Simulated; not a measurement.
# FH5SeSi2: molecular dynamics, part 2 of 2

Purpose: to follow the molecule's vibrations and see whether its bonds hold. The start is relaxed first. Runs: 250 steps of 1 fs at constant energy, with velocities drawn for 300 K; 250 steps of 0.25 fs under a Langevin thermostat at 500 K. SMILES of the start: F[SiH2][Se][SiH3].

RKS PBE0-D4/def2-SVP.

## Step 9: The output, continued: dynamics from the start

Output, continued, cut to the lines that bear on the results:

```text
md step   121: t =    30.25 fs  T =   333.0 K  F+E_penalty+E_count = -83873.59430081 eV  E_kin = 0.387357 eV  (13 SCF iters)
[...]
md step   153: t =    38.25 fs  T =   262.1 K  F+E_penalty+E_count = -83873.53216030 eV  E_kin = 0.304869 eV  (13 SCF iters)
[...]
md step   185: t =    46.25 fs  T =   302.2 K  F+E_penalty+E_count = -83873.55779584 eV  E_kin = 0.351608 eV  (13 SCF iters)
[...]
md step   217: t =    54.25 fs  T =   413.2 K  F+E_penalty+E_count = -83873.54215489 eV  E_kin = 0.480687 eV  (14 SCF iters)
[...]
md step   249: t =    62.25 fs  T =   322.2 K  F+E_penalty+E_count = -83873.36693779 eV  E_kin = 0.374777 eV  (13 SCF iters)
[...]
md step   250: t =    62.50 fs  T =   319.2 K  F+E_penalty+E_count = -83873.35119380 eV  E_kin = 0.371361 eV  (13 SCF iters)
Total energy: -83873.35121951 eV, -3082.2888059178 hartree
Atom 0 at    -1.627751     2.531533     0.481937 Å, force    -0.047495     0.203288    -0.315193 eV/Å
Atom 1 at    -0.451119     1.498595     0.073272 Å, force     0.895445    -0.020176     0.393859 eV/Å
Atom 2 at    -1.535645    -0.565650    -0.058884 Å, force     0.306869     0.853391    -0.196641 eV/Å
Atom 3 at     0.536647    -1.455409    -0.284047 Å, force    -0.289151    -1.007688    -0.496838 eV/Å
Atom 4 at     0.453109     2.002196    -1.077509 Å, force    -1.054302    -0.422608     0.152998 eV/Å
Atom 5 at     0.585632     1.547111     1.175438 Å, force    -0.524540    -0.269945    -0.007465 eV/Å
Atom 6 at     1.383414    -0.684193     0.553410 Å, force     0.977227     0.812515     1.117055 eV/Å
Atom 7 at     1.143017    -1.184503    -1.627138 Å, force    -0.245159    -0.491686    -0.121783 eV/Å
Atom 8 at     0.533985    -2.870022     0.264740 Å, force    -0.018894     0.342910    -0.525992 eV/Å
Dipole moment:     0.321166    -0.232883    -0.127074 e Å
Checks for a lower state left out: stability, starts, cluster_reference, orbital_swaps, neighbouring_geometries, increment
```

It took 14 min on 2 threads of Arm Neoverse N1, shared host; peak memory 0.24 GiB.

## Step 10: The trajectory

One step in 18; energies are changes from step 0:

```tsv
time (fs)	T (K)	potential energy change (meV/atom)
0.0	444	0.0
4.5	333	19.2
9.0	228	32.7
13.5	213	28.0
18.0	291	24.4
22.5	333	20.6
27.0	296	28.3
31.5	321	22.0
36.0	303	24.8
40.5	213	34.0
45.0	289	25.1
49.5	309	35.1
54.0	406	25.1
58.5	353	40.7
62.5	319	47.4
```

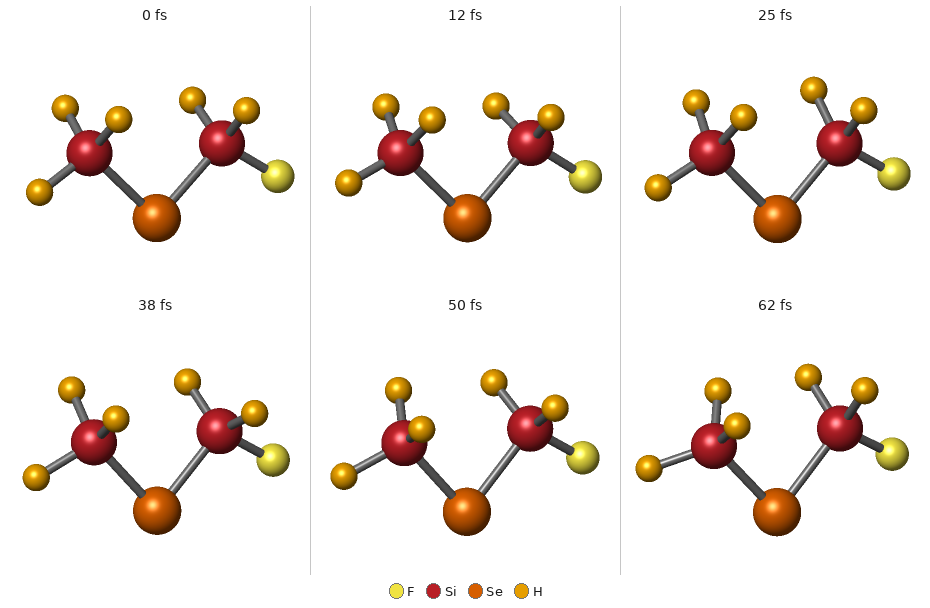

The system at six times, viewed from a free direction. Sticks join atoms within a bonding distance in each frame.

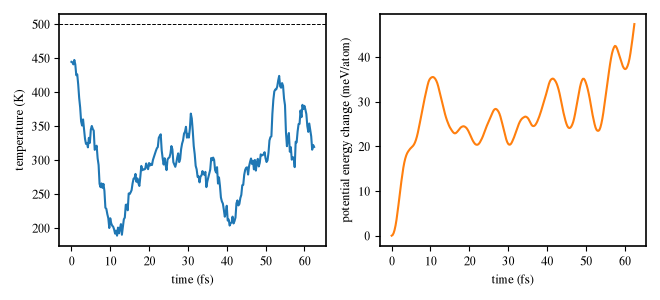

Traces against time; each panel has its own scale. The dashed line is the set temperature.

## Step 11: Frames from the trajectory

Extended XYZ, with forces in eV/Å:

```xyz
9
time_fs=7.8 T=266 dE=0.2472
F    -1.914    2.432    0.379    0.469    0.083   -0.118
Si   -0.606    1.477    0.191   -0.365   -0.475    0.211
Se   -1.458   -0.584   -0.073   -0.358   -0.831   -0.241
Si    0.615   -1.548   -0.233    0.340    0.208    0.028
H     0.111    1.738   -1.107    0.083    0.463    0.569
H     0.120    1.368    1.510    0.160    0.580   -0.530
H     1.330   -1.183    1.070   -0.083   -0.354   -0.574
H     1.373   -0.979   -1.414   -0.094    0.011    0.331
H     0.527   -3.028   -0.511   -0.152    0.314    0.324
9
time_fs=15.5 T=256 dE=0.2119
F    -1.886    2.415    0.379    0.750   -0.172   -0.271
Si   -0.581    1.440    0.148   -1.159    0.399    0.496
Se   -1.462   -0.576   -0.066   -0.778   -1.157   -0.288
Si    0.603   -1.528   -0.215   -0.088    0.214   -0.448
H     0.164    1.740   -1.065    0.328    0.515   -0.399
H     0.196    1.419    1.383    0.500    0.336    0.362
H     1.252   -1.084    1.028    0.476   -0.212    0.326
H     1.312   -0.913   -1.376    0.130    0.005   -0.012
H     0.566   -3.001   -0.449   -0.158    0.072    0.234
9
time_fs=23.5 T=302 dE=0.2006
F    -1.828    2.409    0.379    0.096    0.137   -0.123
Si   -0.571    1.416    0.124    1.265    1.363    0.369
Se   -1.470   -0.579   -0.062   -0.632   -0.894   -0.129
Si    0.597   -1.501   -0.197    0.840    0.469    0.653
H     0.277    1.837   -1.057   -0.568   -0.099   -0.008
H     0.438    1.591    1.254   -0.598   -0.258   -0.131
H     1.357   -1.061    1.071   -0.325   -0.445   -0.593
H     1.358   -0.859   -1.332   -0.164   -0.370    0.055
H     0.431   -2.980   -0.278    0.085    0.096   -0.092
9
time_fs=31.2 T=343 dE=0.1932
F    -1.760    2.425    0.378   -0.525    0.439    0.404
Si   -0.533    1.419    0.122   -0.091    0.943   -0.822
Se   -1.485   -0.586   -0.061   -0.065   -0.269    0.031
Si    0.601   -1.463   -0.197   -0.071   -0.720   -0.707
H     0.069    1.957   -1.131    0.130   -0.342   -0.154
H     0.469    1.575    1.170    0.294   -0.206    0.592
H     1.431   -1.167    0.944    0.491    0.430    0.897
H     1.358   -0.980   -1.406   -0.235   -0.180    0.072
H     0.370   -2.931   -0.136    0.071   -0.097   -0.312
9
time_fs=39.0 T=236 dE=0.2651
F    -1.726    2.442    0.405   -0.393    0.549    0.531
Si   -0.505    1.443    0.109   -0.460   -0.045   -0.615
Se   -1.504   -0.595   -0.065    0.363    0.205    0.140
Si    0.593   -1.446   -0.216    1.041   -0.777    0.569
H    -0.077    1.906   -1.251    0.479   -0.192    0.288
H     0.497    1.443    1.219   -0.029    0.123   -0.235
H     1.577   -1.133    0.971   -0.809    0.168   -0.932
H     1.256   -1.196   -1.552   -0.115    0.205    0.347
H     0.407   -2.910   -0.098   -0.077   -0.236   -0.094
9
time_fs=47.0 T=286 dE=0.2367
F    -1.705    2.470    0.437    0.375    0.256    0.146
Si   -0.471    1.470    0.100   -1.046   -0.802   -0.680
Se   -1.519   -0.596   -0.064    0.599    0.563    0.115
Si    0.592   -1.442   -0.243   -0.816   -1.476   -0.672
H     0.037    1.787   -1.290    0.130    0.151    0.597
H     0.535    1.360    1.192   -0.006    0.390   -0.100
H     1.489   -0.953    0.781    0.579    0.474    0.542
H     1.150   -1.343   -1.613    0.182    0.422   -0.132
H     0.430   -2.920   -0.081    0.003    0.021    0.185
9
time_fs=54.8 T=391 dE=0.2611
F    -1.673    2.491    0.464    0.380    0.218   -0.268
Si   -0.450    1.491    0.082   -0.534   -0.890    0.201
Se   -1.526   -0.586   -0.062    0.474    0.850   -0.052
Si    0.565   -1.448   -0.273    0.822    0.812    0.540
H     0.293    1.804   -1.181   -0.378    0.183    0.023
H     0.569    1.461    1.166   -0.187    0.135    0.137
H     1.472   -0.643    0.771   -0.654   -0.889   -1.049
H     1.125   -1.276   -1.670   -0.081   -0.051    0.382
H     0.441   -2.870    0.076    0.157   -0.369    0.085
9
time_fs=62.5 T=319 dE=0.4265
F    -1.628    2.531    0.482   -0.048    0.203   -0.315
Si   -0.451    1.499    0.073    0.895   -0.020    0.394
Se   -1.536   -0.566   -0.059    0.307    0.853   -0.197
Si    0.537   -1.455   -0.284   -0.289   -1.008   -0.497
H     0.453    2.002   -1.077   -1.054   -0.423    0.153
H     0.586    1.547    1.175   -0.524   -0.270   -0.007
H     1.383   -0.684    0.553    0.977    0.812    1.117
H     1.143   -1.185   -1.627   -0.245   -0.492   -0.122
H     0.534   -2.870    0.265   -0.019    0.343   -0.526
```

On run 2: Against a set 500 K the second half averages 303 K with a spread of 54 K; 31 meV/atom has gone into potential energy, and a thermostat that acts over some 100 fs has not made it up in 62 fs. No bond forms or breaks.

## Step 12: What came out

The summary covers parts 1 to 2.

```
                                 quantity                                    value
                  relaxation of the start                  5 moves, 0.099 eV lower
                            run 1: length                        250 steps of 1 fs
  run 1: temperature, first and last step                            300 and 211 K
          run 1: temperature, second half             mean 174 K, from 94 to 258 K
     run 1: potential energy, second half  +13 meV/atom from this run's first step
run 1: largest change of the total energy                            0.19 meV/atom
            run 1: bonds formed or broken                                        0
                            run 2: length                     250 steps of 0.25 fs
  run 2: temperature, first and last step                            444 and 319 K
          run 2: temperature, second half            mean 303 K, from 204 to 424 K
     run 2: potential energy, second half  +31 meV/atom from this run's first step
            run 2: bonds formed or broken                                        0
```

What this shows: Mean temperatures of the second halves: 174 K, 303 K. No bond formed or broke in any run. 62 fs on 9 atoms is far too short and small for converged averages. The nuclei move classically, without zero-point motion, which matters most for hydrogen.
